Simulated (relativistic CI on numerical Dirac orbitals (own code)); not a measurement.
```
atom Ti  Z=22  charge=3  electrons=19
nucleus A=48  rms_radius_fm=3.5921
hamiltonian dirac-coulomb  breit=on  qed=on  c_scale=1
orbitals kli  potential=per-configuration
slater_scale 0.9
correlation none
mixing on
configurations
  [Ar] 3d
  [He] 2s2 2p5 3s2 3p6 3d2
end
absorption L2,3 T=300 lorentz=0.4 gauss=0.3
crystal_field Oh 10Dq=14350
```

Command (the task file carries these settings):
```bash
python run_levels.py task.json out
```

Multiplet model: relativistic Dirac–Coulomb–Breit theory, one configuration a step, Slater integrals scaled by 0.9, 300 K, Voigt broadening (Lorentzian 0.4 eV, Gaussian 0.3 eV full widths), computed with a radial Dirac CI code. Dichroism is for the ground state at zero temperature, magnetised by an exchange field of 10 meV on Sz (linear: z less the mean of x and y).

The L₂,₃ X-ray absorption spectrum that results, with the strongest transitions as sticks:

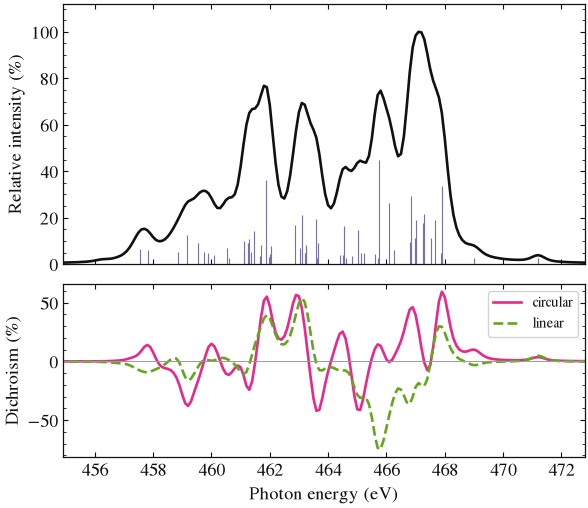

The main maxima lie at 457.7 eV (15), 459.7 eV (32), 461.8 eV (77), 463.1 eV (69), 464.6 eV (42), 465.1 eV (45), 465.8 eV (75) and 467.1 eV (100), heights in % of the largest; the centroid is at 464.1 eV. The ground state has S = 0.50. The circular dichroism (Δm = −1 less Δm = +1) is largest at 467.9 eV, 59 % of the isotropic maximum. The magnetised ground state has ⟨Lz⟩ = 1.00 and ⟨Sz⟩ = −0.50.

Limits of the model: free-ion energies, so absolute edge positions are off by a few eV from solids.
